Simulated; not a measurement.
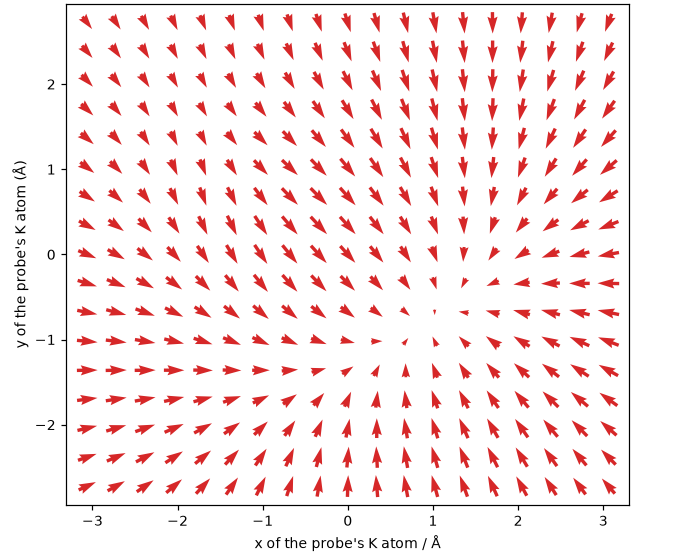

CH₂BFO (SMILES FC1BO1) with the probe K+. The probe is moved over a plane parallel to the molecule's main plane, 3.70 Å above it. Coordinates scanned: (1) x of the probe's K atom; (2) y of the probe's K atom. Nothing is relaxed (molecule and probe rigid). Grid: 19 × 17 points. These are results of RKS B3LYP-D4/def2-SVP, not measurements.

Drawn: arrows along the force (downhill), their lengths compressed.

The arrows alone are given. Where is the energy lowest?

The arrows converge at about x of the probe's K atom = 0.97 Å, y of the probe's K atom = −0.78 Å (read from the interpolated surface).

The energy map of the same scan:

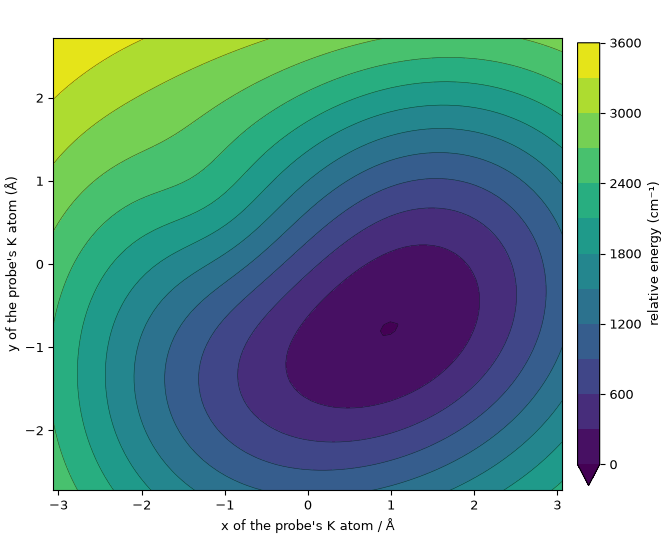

Energies are in cm⁻¹, from the lowest grid point; between grid points the surface is interpolated.

Time and hardware: the run behind this (7 atoms in its input) took 37 min of wall time on one thread of Arm Neoverse N1. The host was shared with other jobs. The program was a development build.
